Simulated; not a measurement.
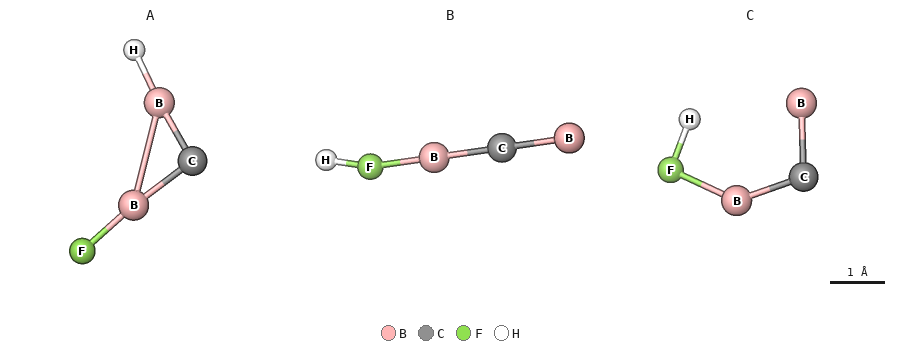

3 geometries from one relaxation of CHB2F, in shuffled order. The picture is a ball-and-stick view, seen from a free direction.

It is one of the separated reactants of a reaction.

These are results of RKS PBE-D4/def2-SVP, not measurements. Set-up: force threshold 0.03 eV/Å; at most 250 steps.

Put them in the order of the run, from the start to the converged end.

Answer. B, C, A. They are steps 0, 18, 31, at +191.2 kcal/mol, +138.8 kcal/mol relative to the last. Over 30 accepted moves (31 points after the start) the energy falls by 191.2 kcal/mol. Largest force component: 7.2 eV/Å at the start, 0.03 eV/Å at the end. The line search rejected the trial step at point 10 of the run. The atom that moves furthest after the best rigid fit is the H atom (2.91 Å). Largest moves by element: H 2.91 Å, B 2.39 Å, F 1.70 Å, C 0.31 Å. Among the contacts that change: B–H 4.864 → 1.198 Å, F–H 0.910 → 3.985 Å, B–B 2.705 → 2.028 Å, B–C 1.347 → 1.385 Å. New bonds form, among them: B–H (4.86 → 1.20 Å). Bonds break, among them: F–H (0.91 → 3.98 Å). Bond angles that change, for instance: B–C–B 179.9° → 93.7°, C–B–F 180.0° → 174.6°. Cost: 28 s on 2 threads of Arm Neoverse V1, with other jobs on the host.
